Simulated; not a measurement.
# The band structure of honeycomb ZnO monolayer

Honeycomb ZnO monolayer, with a = 3.271 Å in the plane. These bands were calculated with the PBE functional (a plane-wave cutoff of 420 eV and 18 × 18 × 1 k-points). Zero is the top of the valence band.

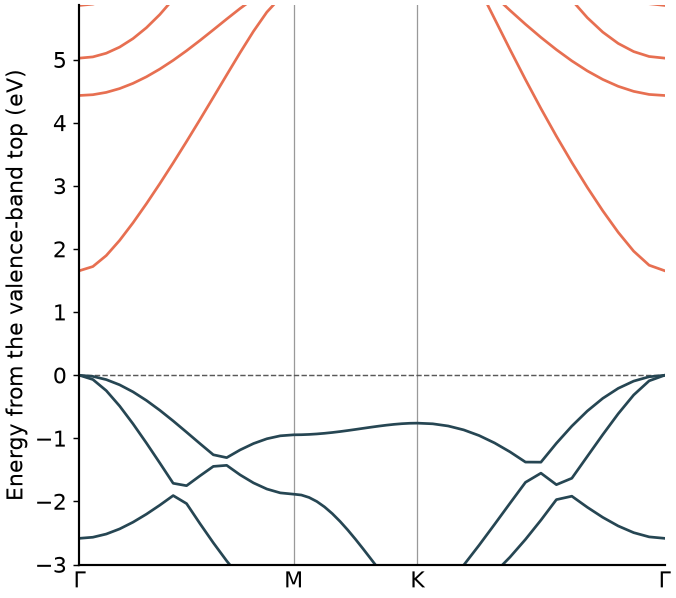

Both band edges lie at Γ on this path. The gap is 1.66 eV and direct on this path, to within 0.01 eV. PBE as a rule gives too small a gap, so the measured one is probably larger.

| point | highest filled (eV) | lowest empty (eV) | difference (eV) |
| --- | --- | --- | --- |
| Γ | 0.00 | 1.66 | 1.66 |
| M | −0.94 | 6.08 | 7.02 |
| K | −0.76 | 6.81 | 7.57 |

Some of these levels lie outside the frame of the plot.

Run time: 7.2 s on 2 threads of Arm Neoverse V2, shared host (SCF, bands and DOS, PBE-D3(BJ), ZnO, 2 atoms, k-mesh 18×18×1, cutoff 420 eV).
